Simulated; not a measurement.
# ZnP3: one candidate structure, part 2 of 3

Where does ZnP3 go from the start given, random cell with space group R3c (No. 161)?

DFT PBE, scalar-relativistic, plane waves, PAW. The steps go on from the part before.

## 3. Coarse relaxation

Contents of input.yaml:

```yaml
crystal:
  lattice:
    - [2.474346881, 1.4285648378, 7.1637642249]
    - [-2.474346881, 1.4285648378, 7.1637642249]
    - [0.0, -2.8571296756, 7.1637642249]
  atoms:
    - { symbol: Zn, position: [0.5, 0.5, 0.5] }
    - { symbol: Zn, position: [0.0, 0.0, 0.0] }
    - { symbol: P, position: [0.4941145181, 0.0058854819, 0.75] }
    - { symbol: P, position: [0.0058854819, 0.75, 0.4941145181] }
    - { symbol: P, position: [0.75, 0.4941145181, 0.0058854819] }
    - { symbol: P, position: [0.9941145181, 0.25, 0.5058854819] }
    - { symbol: P, position: [0.5058854819, 0.9941145181, 0.25] }
    - { symbol: P, position: [0.25, 0.5058854819, 0.9941145181] }
basis:
  ecutwfc: 420
kpoints:
  mp_grid: { grid: [6, 6, 6] }
hamiltonian:
  xc: pbe
scf:
  occupations: { method: gaussian, width: 0.1 }
  lower_state_search: "off"
output:
  forces: true
  stress: true
  eigenvalues: true
relax:
  adjacent_minimum: "off"
  f_tol: 0.04
  max_steps: 70
  cell: { stress_tol: 0.4 }
```

The run is started by

```bash
> dft run input.yaml --threads 1 --pin off --max-ram 2560MiB --backend cpu --events-out ev --progress --plain --runs-dir out
```

What it wrote:

```text
Warning: RAYON_NUM_THREADS=1 ignored (pool sized by the plan → 1); use --threads N
basis.fft_grid_basis auto: the FFT boxes are laid along the combinations [[1, 0, -1], [0, 1, -1], [0, 0, 1]] of the cell's own vectors, 4.949, 4.949 and 7.713 Å long. The dense box has 36×36×54 points. Along the cell's own vectors, as sized, it would have 54×54×54, 2.25 times as many. Of the 12 symmetry operations that the crystal satisfies within crystal.symmetry.tolerance (time reversal apart; of a slab, those that keep its plane) the dense box along the cell's own vectors carries 12, and the one as laid loses 8 of those. basis.fft_grid_basis: typed keeps the cell's own vectors: state it where this run's energies or levels are differenced outside the engine with another run's, or held beside a run that keeps those vectors.
Engine: dft, aarch64-unknown-linux-gnu
Pseudopotentials: kind: paw
Pseudopotential: Zn, paw, valence charge 12, recommended cutoff 420 eV (normal), Zn.paw
Pseudopotential: P, paw, valence charge 5, recommended cutoff 420 eV (normal), P.paw
Functional definition: PBE
  parameter kappa = 0.804
  parameter beta = 0.06672455060314922
  exchange = pbe_x(kappa = kappa, mu = beta*pi^2/3)
  correlation = pbe_c(beta = beta)
Crystal: 8 atoms, lattice volume = 151.933 Å³
Basis set: ecut = 420 eV, 2969 PW (Γ), FFT grids on a1−a3, a2−a3, a3, exchange–correlation on 72×72×108 points (8 copies of the dense FFT grid, shifted against one another)
Bands: 35, of which v1, the nominal top of the filled ones, is band 27 counted from 1 (26 counted from 0)
Symmetry: 12 space group operations
Space group: R-3c (ITA 167), of the structure as read, at distance tolerance 5.3e-5 Å
k-points: 32 of 216
Non-local potential: Zn, projectors of the file, l = 0: 2, l = 1: 2, l = 2: 3, l = 3: 1
Non-local potential: P, projectors of the file, l = 0: 2, l = 1: 2, l = 2: 2
PAW form: soft (Blöchl's): semilocal exchange-correlation on the pseudo side does not see the compensation charge
PAW one-centre angular grid: Zn, 590 points (default); XC on 64 Gauss nodes
PAW one-centre angular grid: P, 110 points (default); XC on 64 Gauss nodes
Initial density: superposition of atomic densities (neutral atoms: chi_scale 0, normalization atom), corrected by the library's trained network
Initial wavefunctions: pseudopotential atomic-orbital guess
Functional: x = pbe(κ = 0.804, μ = 0.2195149727645171), c = pbe(β = 0.06672455060314922)
SCF iter   1: F=—  HF=-11169.901771 eV  |F-HF|=—  |Δ(HF+E_count)|=         —  Δρ=5.21e-3  dr2=3.25e-2  ethr=1.77e-3  ⟨swp⟩=9.4  Hψ=6559  notcnv=0  defer=3
preconditioner: auto → Kerker (q_TF=auto, 2.296 Å⁻¹)  [metal: Δε(μ)=0.079 eV  Ē_g=8.870 eV  σ=0.100 eV  W_gap=0.40  n_scr=28 (ndim 8)  ℏωp=22.1 eV  f_vac=0.000  D(μ)=2.61/eV (n_scr^D=16)]
SCF iter   2: F=—  HF=-11169.897286 eV  |F-HF|=—  |Δ(HF+E_count)|=   4.49e-3  Δρ=2.98e-3  dr2=1.20e-2  ethr=6.01e-5  ⟨swp⟩=2.0  Hψ=1641  notcnv=0  defer=9
SCF iter   3: F=—  HF=-11169.896239 eV  |F-HF|=—  |Δ(HF+E_count)|=   1.05e-3  Δρ=1.17e-3  dr2=1.77e-3  ethr=2.22e-5  ⟨swp⟩=2.5  Hψ=1946  notcnv=0  defer=9
SCF iter   4: F=—  HF=-11169.895563 eV  |F-HF|=—  |Δ(HF+E_count)|=   6.75e-4  Δρ=4.24e-4  dr2=3.25e-4  ethr=3.27e-6  ⟨swp⟩=2.0  Hψ=1787  notcnv=0  defer=9
SCF iter   5: F=—  HF=-11169.895592 eV  |F-HF|=—  |Δ(HF+E_count)|=   2.90e-5  Δρ=2.06e-4  dr2=1.13e-4  ethr=6.02e-7  ⟨swp⟩=2.2  Hψ=1867  notcnv=0  defer=9
SCF iter   6: F=—  HF=-11169.895634 eV  |F-HF|=—  |Δ(HF+E_count)|=   4.23e-5  Δρ=6.33e-5  dr2=9.74e-6  ethr=2.09e-7  ⟨swp⟩=2.3  Hψ=1740  notcnv=0  defer=9
SCF iter   7: F=—  HF=-11169.895643 eV  |F-HF|=—  |Δ(HF+E_count)|=   8.67e-6  Δρ=2.18e-5  dr2=7.43e-7  ethr=1.80e-8  ⟨swp⟩=2.1  Hψ=1923  notcnv=0  defer=9
SCF iter   8: F=-11169.895643 eV  HF=-11169.895643 eV  |F-HF|=1.60e-8  |Δ(HF+E_count)|=   3.16e-7  Δρ=4.48e-6  dr2=4.45e-8  ethr=1.85e-10  ⟨swp⟩=10.2  Hψ=6632  notcnv=0
SCF 1 converged in 8 iterations: F = -11169.895643 eV  dr2 = 4.45e-8
relax step   1: F+E_penalty+E_count = -11169.89564346 eV  Δ(F+E_penalty+E_count) = +0.000e0 eV  max|allowed force component| = 2.811e-1 eV/Å  Δτ_max = 0.0000 Å  P = +0.315 GPa  Ω = 151.933 Å³  (8 SCF iters, dr2 threshold 1.00e-7 eV, accepted)
Crystal: 8 atoms, lattice volume = 154.678 Å³
Basis set: ecut = 420 eV, 3053 PW (Γ), FFT grids on a1−a3, a2−a3, a3, exchange–correlation on 72×72×108 points (8 copies of the dense FFT grid, shifted against one another)
Initial density: handed on by an earlier stage of this run
Initial wavefunctions: those handed on with the density
iter 1 solved again at ethr=1.38e-5 eV; its pass at ethr=3.10e-3 eV (dr2=7.43e-3 eV) is discarded
SCF iter   1: F=—  HF=-11169.947442 eV  |F-HF|=—  |Δ(HF+E_count)|=         —  Δρ=2.44e-3  dr2=7.88e-3  ethr=1.38e-5  ⟨swp⟩=2.7  Hψ=8100  notcnv=0
preconditioner: auto → Kerker (q_TF=auto, 2.289 Å⁻¹)  [metal: Δε(μ)=0.014 eV  Ē_g=8.813 eV  σ=0.100 eV  W_gap=0.08  n_scr=28 (ndim 8)  ℏωp=21.9 eV  f_vac=0.000  D(μ)=2.96/eV (n_scr^D=16)]
SCF iter   2: F=—  HF=-11169.947257 eV  |F-HF|=—  |Δ(HF+E_count)|=   1.86e-4  Δρ=1.49e-3  dr2=3.33e-3  ethr=1.38e-5  ⟨swp⟩=1.1  Hψ=1122  notcnv=0
SCF iter   3: F=—  HF=-11169.947679 eV  |F-HF|=—  |Δ(HF+E_count)|=   4.22e-4  Δρ=9.48e-4  dr2=9.70e-4  ethr=6.17e-6  ⟨swp⟩=2.2  Hψ=2021  notcnv=0
SCF iter   4: F=—  HF=-11169.947071 eV  |F-HF|=—  |Δ(HF+E_count)|=   6.08e-4  Δρ=2.43e-4  dr2=6.01e-5  ethr=1.80e-6  ⟨swp⟩=2.7  Hψ=2321  notcnv=0
SCF iter   5: F=—  HF=-11169.947099 eV  |F-HF|=—  |Δ(HF+E_count)|=   2.74e-5  Δρ=6.57e-5  dr2=6.09e-6  ethr=1.11e-7  ⟨swp⟩=2.0  Hψ=1812  notcnv=0
SCF iter   6: F=-11169.947097 eV  HF=-11169.947097 eV  |F-HF|=6.46e-7  |Δ(HF+E_count)|=   1.86e-6  Δρ=2.30e-5  dr2=6.17e-7  ethr=1.48e-9  ⟨swp⟩=7.3  Hψ=7206  notcnv=0
SCF 2 converged in 6 iterations: F = -11169.947097 eV  dr2 = 6.17e-7
relax step   2: F+E_penalty+E_count = -11169.94709740 eV  Δ(F+E_penalty+E_count) = -5.145e-2 eV  max|allowed force component| = 4.976e-2 eV/Å  Δτ_max = 0.0371 Å  P = -0.577 GPa  Ω = 154.678 Å³  energy of the carried Pulay correction = -6.947e-4 eV  (6 SCF iters, dr2 threshold 8.00e-7 eV, accepted)
Crystal: 8 atoms, lattice volume = 153.712 Å³
iter 1 solved again at ethr=7.17e-7 eV; its pass at ethr=3.10e-3 eV (dr2=3.87e-4 eV) is discarded
SCF iter   1: F=—  HF=-11169.951470 eV  |F-HF|=—  |Δ(HF+E_count)|=         —  Δρ=5.10e-4  dr2=4.47e-4  ethr=7.17e-7  ⟨swp⟩=3.6  Hψ=7247  notcnv=0
preconditioner: auto → Kerker (q_TF=auto, 2.292 Å⁻¹)  [metal: Δε(μ)=0.024 eV  Ē_g=8.823 eV  σ=0.100 eV  W_gap=0.14  n_scr=28 (ndim 8)  ℏωp=22.0 eV  f_vac=0.000  D(μ)=3.00/eV (n_scr^D=22)]
SCF iter   2: F=—  HF=-11169.951393 eV  |F-HF|=—  |Δ(HF+E_count)|=   7.63e-5  Δρ=2.94e-4  dr2=1.51e-4  ethr=7.17e-7  ⟨swp⟩=2.1  Hψ=1816  notcnv=0
SCF iter   3: F=—  HF=-11169.951387 eV  |F-HF|=—  |Δ(HF+E_count)|=   6.50e-6  Δρ=2.16e-4  dr2=5.40e-5  ethr=2.80e-7  ⟨swp⟩=2.2  Hψ=1965  notcnv=0
SCF iter   4: F=—  HF=-11169.951360 eV  |F-HF|=—  |Δ(HF+E_count)|=   2.70e-5  Δρ=4.19e-5  dr2=3.97e-6  ethr=9.99e-8  ⟨swp⟩=2.0  Hψ=1870  notcnv=0
SCF iter   5: F=-11169.951360 eV  HF=-11169.951360 eV  |F-HF|=2.79e-8  |Δ(HF+E_count)|=   4.84e-8  Δρ=8.90e-6  dr2=1.89e-7  ethr=1.48e-9  ⟨swp⟩=7.5  Hψ=6823  notcnv=0
SCF 3 converged in 5 iterations: F = -11169.951360 eV  dr2 = 1.89e-7
relax step   3: F+E_penalty+E_count = -11169.95135988 eV  Δ(F+E_penalty+E_count) = -4.262e-3 eV  max|allowed force component| = 1.088e-2 eV/Å  Δτ_max = 0.0045 Å  P = -0.129 GPa  Ω = 153.712 Å³  energy of the carried Pulay correction = -4.517e-4 eV  (5 SCF iters, dr2 threshold 8.00e-7 eV, accepted)
Initial wavefunctions: pseudopotential atomic-orbital guess (no wavefunctions were taken with the density)
iter 1 solved again at ethr=1.02e-6 eV; its pass at ethr=3.10e-3 eV (dr2=5.50e-4 eV) is discarded
SCF iter   1: F=—  HF=-11169.951097 eV  |F-HF|=—  |Δ(HF+E_count)|=         —  Δρ=2.41e-4  dr2=2.54e-6  ethr=1.02e-6  ⟨swp⟩=3.8  Hψ=9543  notcnv=0
preconditioner: auto → Kerker (q_TF=auto, 2.292 Å⁻¹)  [metal: Δε(μ)=0.024 eV  Ē_g=8.827 eV  σ=0.100 eV  W_gap=0.13  n_scr=28 (ndim 8)  ℏωp=22.0 eV  f_vac=0.000  D(μ)=2.99/eV (n_scr^D=22)]
SCF iter   2: F=—  HF=-11169.951958 eV  |F-HF|=—  |Δ(HF+E_count)|=   8.61e-4  Δρ=1.23e-4  dr2=7.91e-7  ethr=4.70e-9  ⟨swp⟩=3.0  Hψ=2138  notcnv=0
SCF iter   3: F=—  HF=-11169.952253 eV  |F-HF|=—  |Δ(HF+E_count)|=   2.96e-4  Δρ=1.38e-5  dr2=1.33e-7  ethr=1.46e-9  ⟨swp⟩=2.1  Hψ=1885  notcnv=0
SCF iter   4: F=—  HF=-11169.952254 eV  |F-HF|=—  |Δ(HF+E_count)|=   4.09e-7  Δρ=2.60e-6  dr2=1.49e-8  ethr=2.46e-10  ⟨swp⟩=2.0  Hψ=1876  notcnv=0
SCF iter   5: F=-11169.952254 eV  HF=-11169.952254 eV  |F-HF|=7.17e-9  |Δ(HF+E_count)|=   2.66e-8  Δρ=1.51e-6  dr2=4.54e-9  ethr=9.48e-12  ⟨swp⟩=8.4  Hψ=5254  notcnv=0
SCF 4 converged in 5 iterations: F = -11169.952254 eV  dr2 = 4.54e-9
relax step   4: F+E_penalty+E_count = -11169.95225362 eV  Δ(F+E_penalty+E_count) = -8.937e-4 eV  max|allowed force component| = 1.101e-2 eV/Å  Δτ_max = 0.0000 Å  P = -0.121 GPa  Ω = 153.712 Å³  stress off target by 1.56e-1 GPa  SCF on the basis re-selected at this cell (its energy is not comparable with the rows above)  (5 SCF iters)
basis re-selected at this cell: Δ(F+E_penalty+E_count) = -8.937e-4 eV, ΔP = +0.008 GPa vs the last step (what re-selecting the basis moved, of the pressure what is left beyond the Pulay correction that the steps carried, after the strain that the cell walked since its last selection, with what the two solves' SCF thresholds leave and, on support functions, any second-order correction that the steps lacked; it is no measure of the basis error at this ecutwfc). This SCF's stress stands 1.56e-1 GPa from its target on what of the cell is left free (relax.cell.stress_tol is 4.00e-1 GPa) and its largest allowed force component is 1.10e-2 eV/Å (relax.f_tol is 4.00e-2 eV/Å): within both
SCF converged after 5 iterations
Free energy (F): -11169.952254 eV
Harris-Foulkes:  -11169.952254 eV  (|F-HF|=7.17e-9)
Internal energy: -11169.937302 eV  (E = F + TS)
E sigma→0 (E₀):  -11169.944778 eV
Entropy (-TS):   -0.014952 eV (-1.869 meV/atom)
Fermi energy:    6.988980 eV
--- Per-component energies (eV) ---
  E_band       = 45.119229
  E_kinetic    = 678.181148
  E_local      = -4422.698909  (includes V_loc(G=0)·N_el)
  E_nonlocal   = 1427.905528
  E_hartree    = 1829.929397
  E_xc         = -639.693690
  E_vxc        = -463.750046  (∫ρ·V_xc dr)
  E_paw        = -7068.898508  (= ΣΔE_a)
  E_vpaw       = -834.376819  (= ΣTr[D̂ρ^β])
  E_aug_tail   = -0.000693  (compensation charges beyond the density's cutoff)
  E_ewald      = -2974.661576
  E_smearing   = -0.014952  (= −TS)
  E_closure    = -0.000000  (closes the sum)
  Σ components = -11169.952254   (vs F -11169.952254, Δ=0.00e0)
--- Forces (eV/Å), atoms counted from 1 ---
  atom   1  Zn     0.00000000     0.00000000     0.00000000
  atom   2  Zn    -0.00000000    -0.00000000    -0.00000000
  atom   3  P      0.01101276     0.00000000     0.00000000
  atom   4  P     -0.00550638    -0.00953733    -0.00000000
  atom   5  P     -0.00550638     0.00953733     0.00000000
  atom   6  P      0.00550638     0.00953733     0.00000000
  atom   7  P     -0.01101276    -0.00000000    -0.00000000
  atom   8  P      0.00550638    -0.00953733    -0.00000000
  max |Σ_I F_I| component: 1.85e-17 eV/Å
--- Stress (GPa, compression-positive) ---
       -0.155707      -0.000000       0.000000
        0.000000      -0.155707       0.000000
        0.000000       0.000000      -0.051416
  P = ⅓ Tr σ = -0.1209 GPa (-1.209 kbar)
--- Band table (eV; the first three rows and the last of 32) ---
  k-point 0: bands = ["-7.4842", "-6.9369", "-1.5473", "-1.5473", "-0.8148", "-0.8148", "-0.2682", "-0.2682", "-0.2150", "-0.1028", "-0.0177", "-0.0177", "0.0621", "0.0621", "0.4344", "0.6292", "0.7137", "0.7137", "1.2528", "2.8686", "2.8686", "4.0209", "4.0209", "4.1103", "5.2506", "6.5928", "7.3681", "7.3681", "7.4877", "7.4877", "9.4739", "11.2118", "11.2118", "11.3254", "11.6044"]
  k-point 1: bands = ["-7.3639", "-6.8770", "-1.8779", "-1.7592", "-1.5867", "-1.1379", "-0.2483", "-0.1703", "-0.0770", "-0.0248", "-0.0200", "0.0299", "0.0502", "0.0593", "0.2294", "0.5442", "0.6172", "1.3637", "1.8334", "3.0209", "3.3312", "3.4692", "4.3929", "4.5634", "6.1353", "6.2078", "6.9651", "7.2152", "7.6227", "7.7487", "9.5209", "10.6869", "10.8931", "11.9153", "12.2147"]
  k-point 2: bands = ["-7.0648", "-6.7635", "-2.6830", "-2.6410", "-1.6975", "-1.5296", "-0.2250", "-0.1709", "-0.0854", "-0.0300", "0.0433", "0.0573", "0.0653", "0.0691", "0.1308", "0.3246", "1.1536", "1.7342", "1.8194", "3.8432", "3.8908", "4.1507", "4.6560", "5.2576", "5.6572", "6.3749", "7.1302", "7.1333", "8.2322", "8.6663", "9.6263", "9.7920", "10.7267", "10.8331", "10.9555"]
  k-point 31: bands = ["-7.2284", "-7.2284", "-1.2799", "-1.2799", "-1.2799", "-1.2799", "-0.1306", "-0.1306", "-0.0388", "-0.0388", "-0.0388", "-0.0388", "0.3421", "0.3421", "0.3421", "0.3421", "0.4065", "0.4065", "2.6762", "2.6762", "3.5299", "3.5299", "3.5299", "3.5299", "5.8149", "5.8149", "7.1668", "7.1668", "7.1668", "7.1668", "9.6114", "9.6114", "12.9755", "12.9755", "12.9755"]
--- Relaxed structure (3 steps of the walk, 3 accepted, 1 SCFs on fresh bases) ---
  F+E_penalty+E_count = -11169.95225362 eV   max|allowed force component| = 1.101e-2 eV/Å   (the final SCF, on the basis selected at the relaxed cell)
  cell:  # Å, volume = 153.7122 Å³
    - [2.5272060921081136, 1.4590831175762817, 6.947624249919905]
    - [-2.5272060921081136, 1.4590831175762817, 6.947624249919905]
    - [-3.85796232067026e-33, -2.9181662351525626, 6.947624249919905]
  atoms:
    - { symbol: Zn, position: [0.49999999999999994, 0.49999999999999994, 0.5] }
    - { symbol: Zn, position: [-1.0210083297107713e-19, -2.7737167810861686e-19, 3.79472511079694e-19] }
    - { symbol: P, position: [0.5006907100561849, -0.0006907100561847623, 0.75] }
    - { symbol: P, position: [-0.0006907100561848734, 0.75, 0.500690710056185] }
    - { symbol: P, position: [0.75, 0.5006907100561848, -0.0006907100561847068] }
    - { symbol: P, position: [1.0006907100561848, 0.24999999999999994, 0.4993092899438153] }
    - { symbol: P, position: [0.4993092899438152, 1.0006907100561846, 0.2500000000000001] }
    - { symbol: P, position: [0.25, 0.4993092899438153, 1.0006907100561846] }
```

It took 46 s on 1 thread of Arm Neoverse V2, shared host; peak memory 0.46 GiB.

Step by step:

```csv
step,energy from step 1 (eV/cell),largest force component (eV/Å),pressure (GPa),volume (Å³)
1,0.0000,0.2811,0.32,151.93
2,-0.0515,0.0498,-0.58,154.68
3,-0.0557,0.0109,-0.13,153.71
4,-0.0566,0.0110,-0.12,153.71
```

Step 1 is the start. Step 4 repeats the geometry before it on a plane-wave basis chosen anew for that cell, so its energy need not be comparable with the rows above.

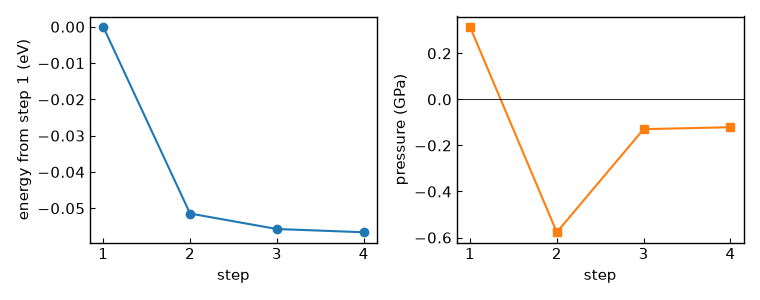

Energy and pressure along the relaxation.

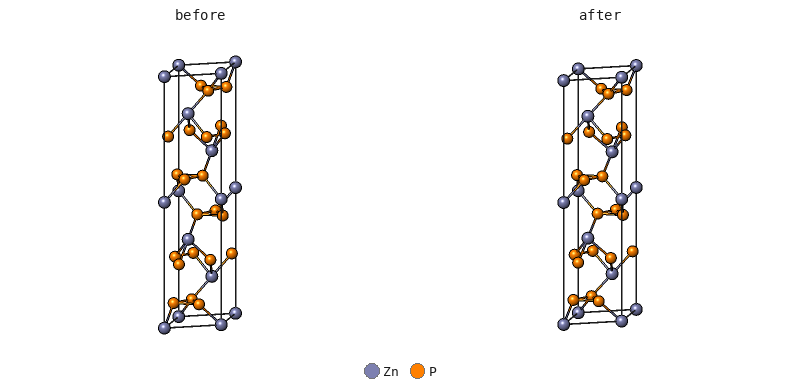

Before and after, at one scale.

Lengths and angles in the start's conventional setting:

|  | before | after | change |
| --- | --- | --- | --- |
| a (Å) | 4.949 | 5.054 | +2.1 % |
| b (Å) | 4.949 | 5.054 | +2.1 % |
| c (Å) | 21.491 | 20.843 | -3.0 % |
| volume (Å³/atom) | 18.99 | 19.21 | +1.2 % |
| shortest distance (Å) | 2.193 | 2.183 | -0.5 % |
| space group (0.01 Å) | R-3c | R-3c | same |

Forces and stress were held to the start's 12 operations: a distortion of lower symmetry was not tested.

(Part 2 of 3 ends here.)
